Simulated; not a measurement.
**ClHOSi2: density, localisation and related maps**

```xyz
5

Cl   -1.5446   -1.0153   -1.0784
O    -0.5275    0.9473    1.1496
Si   -1.8605    0.7122    0.0419
Si   -1.7154    0.7113    2.3343
H    -1.8787    1.8540   -0.9085
```

Geometry: B3LYP-D3(BJ)/def2-SVP.

Method: isolated molecule in a Gaussian basis; Kohn-Sham density functional theory, functional PBE0.

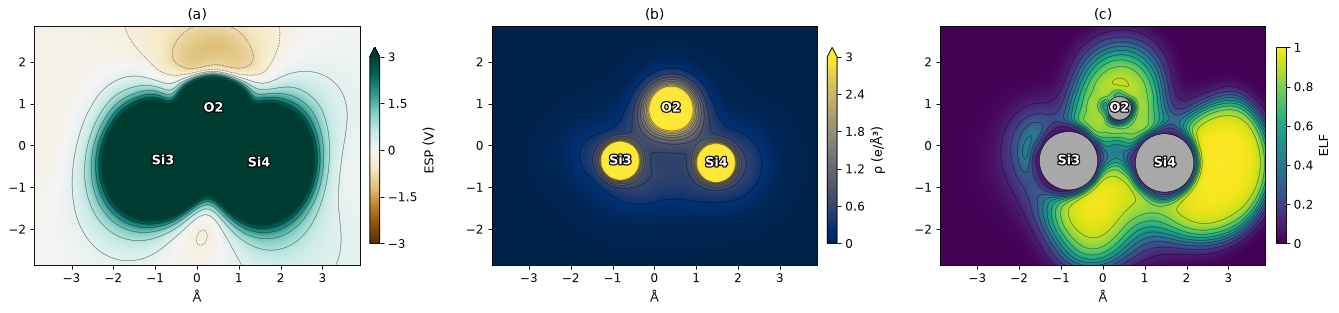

Figure 1. (a) molecular electrostatic potential; (b) electron density; (c) electron localisation function on the plane of atoms Si3, O2 and Si4. Grey discs cover the atomic cores in the ELF map.

What does the map show?

Answer. The section cuts through O and Si sites. Si–O (1.69 Å): ρ at the midpoint is about 1.1 e/Å³; the ELF peaks at about 0.85 between the atoms; a polar covalent bond. Si–Si (2.30 Å): ρ at the midpoint is about 0.53 e/Å³; the ELF reaches about 0.60 near the midpoint. Si–O (1.75 Å): ρ is about 0.97 e/Å³ halfway; the ELF peaks at about 0.85 between the atoms, as expected for a polar covalent bond. The ELF also peaks beside Si4 and O2, away from the bonds: lone-pair regions. In this plane, outside the dense part of the molecule, the potential is most negative (−1.2 V) near O2.

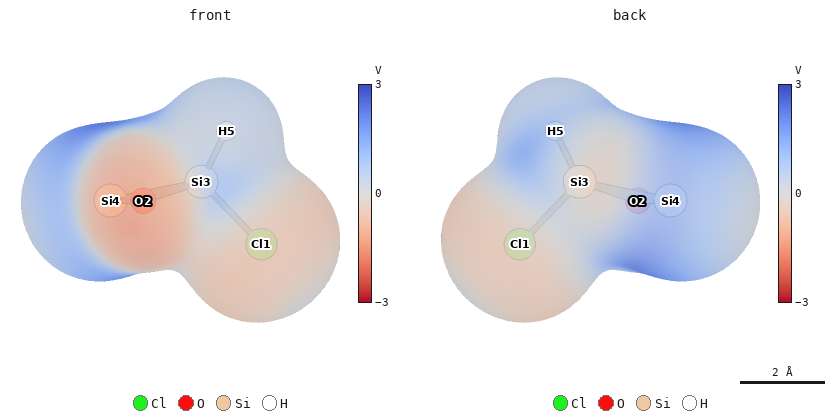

Figure 2. The electrostatic potential painted on the density surface at 0.002 e/bohr³, seen from the front and from behind; red is negative and blue positive.

Where is the surface potential most negative and most positive?

Answer. The most negative region (about −1.2 V) lies over O2, the most positive (about +2.1 V) over Si4. O2 is a likely acceptor of a hydrogen bond.

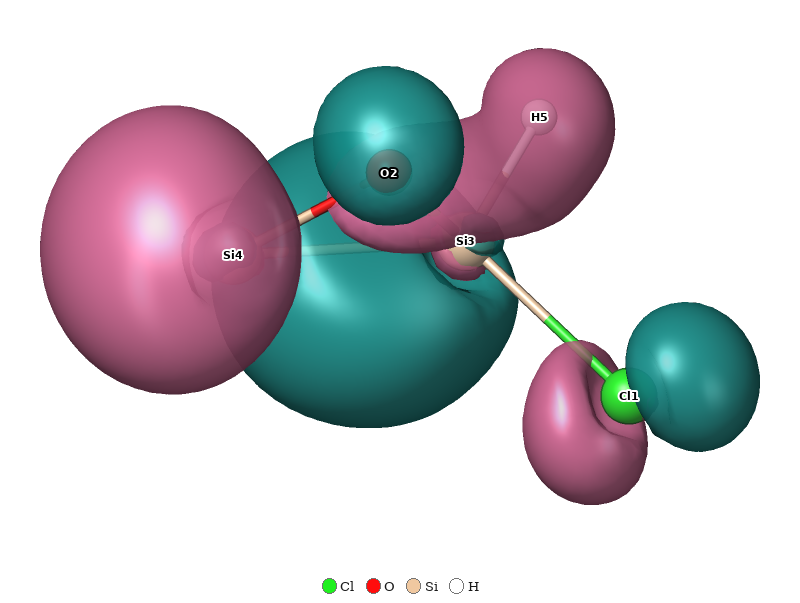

Figure 3. One frontier orbital at ±0.1 Å⁻³ᐟ² (teal and pink are the two phases), seen at a tilt.

Which orbital is it: HOMO or LUMO?

Answer. The HOMO, at −6.52 eV. By Hirshfeld shares it lies mainly on Si4 (about 40 %), Si3 (about 35 %), O2 (about 15 %) and Cl1 (about 10 %).

Timing: the run behind this (5 atoms in its input) took 3.6 s (wall time) on one thread of AMD EPYC 9R45 (Zen 5). The command was `dft run input.yaml --threads 1 --pin off --max-ram 2610MiB --events-out events.jsonl --progress --plain --runs-dir runs`. The host was shared, so the time is rough. The program was a development build.
